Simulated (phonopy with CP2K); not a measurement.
# SiTe₂: zone-centre modes as displacements

A single layer of SiTe₂ with a hexagonal cell, 3.8 Å from its lowest to its highest nuclei, a = 3.498 Å in the plane. Drawn are two of the zone-centre modes. The arrows give direction and relative size of each atom's displacement. Modes computed with LDA in CP2K and phonopy from the forces in 1 × 1 × 1 supercells with displaced atoms (15 × 15 × 1 k-points for the unit cell).

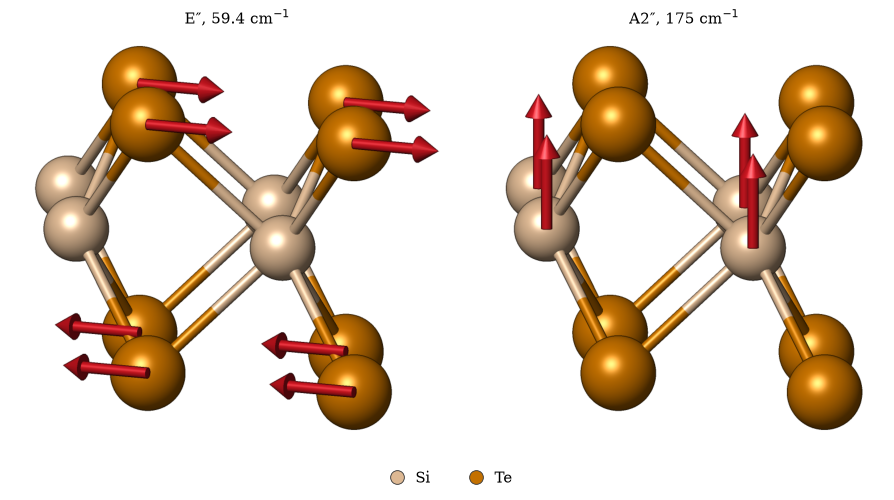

The E″ mode at 59.4 cm⁻¹ is twofold, so the motion can also point elsewhere; in it only Te atoms move. The A2″ mode at 175 cm⁻¹: Si has 90 % of the kinetic energy.

Run time: 2 min on 2 threads of Intel Xeon at 2.60GHz (Ice Lake), shared host (CP2K, forces on displaced supercells, LDA, SiTe2, 3 atoms, k-mesh 15×15×1, basis DZVP-MOLOPT-SR-GTH, supercell 1×1×1).
